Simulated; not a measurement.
## Electronic structure of FH4Sn (doublet) in real space

```
atom    x (Å)    y (Å)    z (Å)
  Sn  -0.1583   0.0000   0.4319
   H   1.2407   0.0004   1.5012
   H   1.3728   0.0002  -0.6408
   H  -0.8815   1.4640  -0.1101
   H  -0.8806  -1.4642  -0.1105
   F  -0.6913  -0.0004   2.3902
```

Core potentials replace the inner electrons of Sn; not at a stationary point (largest force 0.7 eV/Å).

Theory: UKS PBE/def2-SVP.

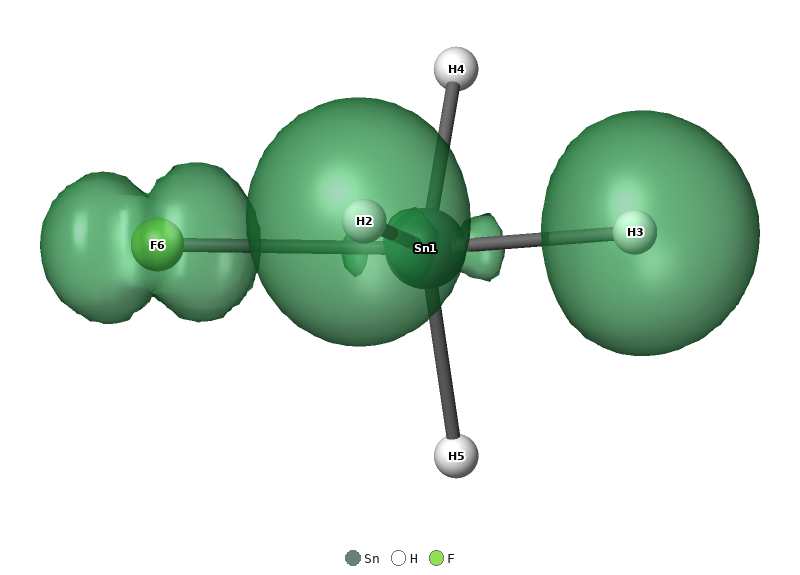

Figure 1. Isosurfaces of the spin density at +0.03 (green) and −0.03 e/Å³ (red), seen from one side.

Question: Describe the spin distribution.

Answer: The unpaired spin (1 electron) lies mostly on H3 (about 0.3), H2 (about 0.3), F6 (about 0.2) and Sn1 (about 0.2), in electrons by Hirshfeld's partition. Only one sign reaches the isovalue.

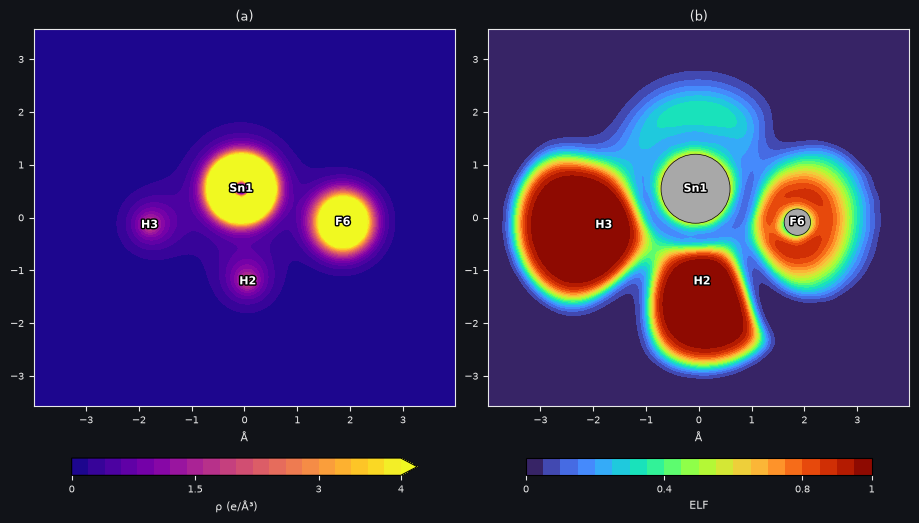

Figure 2. (a) electron density; (b) ELF on the plane of atoms H3, Sn1 and F6. Grey discs cover the atomic cores in the ELF map.

Question: Interpret the plot.

Answer: The plane passes through Sn, H and F nuclei.
Sn–F (2.03 Å): the density is about 0.6 e/Å³ at the midpoint; the ELF peaks at about 0.80 in the valence shell of F, 0.6 Å from its nucleus, and drops to about 0.15 between the two atoms.
The ELF also peaks beside F6, away from the bonds: non-bonding electrons, paired or unpaired.

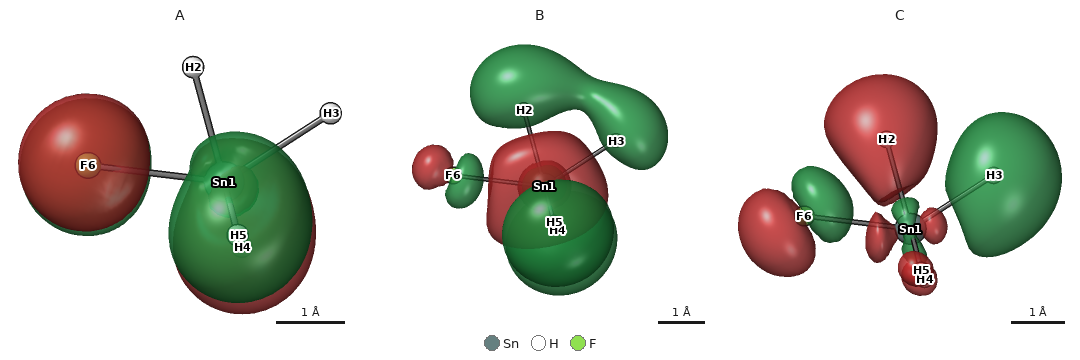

Figure 3. Three frontier orbitals at ±0.08 Å⁻³ᐟ² (green and red are the two phases), in no order.

Question: Which picture is the HOMO−1, the HOMO and the LUMO? All are α orbitals.

Answer: A is the HOMO−1 (α) (−7.57 eV). Its weight (Hirshfeld) is mainly on F6 (about 65 %), Sn1 (about 15 %), H4 (about 10 %) and H5 (about 10 %). C is the HOMO (α) (−6.72 eV). Its weight (Hirshfeld) is mainly on F6 (about 25 %), H3 (about 25 %), H2 (about 25 %) and Sn1 (about 20 %). B is the LUMO (α) (−0.97 eV). Its weight (Hirshfeld) is mainly on Sn1 (about 40 %), H4 (about 15 %), H5 (about 15 %), H2 (about 10 %), H3 (about 5 %) and F6 (about 5 %).

Question: What is the gap between the highest occupied and lowest empty α orbitals?

Answer: 5.75 eV between the orbital energies.

Timing: the PBE/def2-SVP relaxation behind this (6 atoms in its input) needed 48 s of wall time on one thread of Arm Neoverse V1, with a peak memory of 0.13 GiB. The command was `dft run input.yaml --threads 1 --pin off --max-ram 2048MiB --backend cpu --events-out ev --progress --plain --runs-dir out`. The host was shared, so the time is rough. The program was a development build.
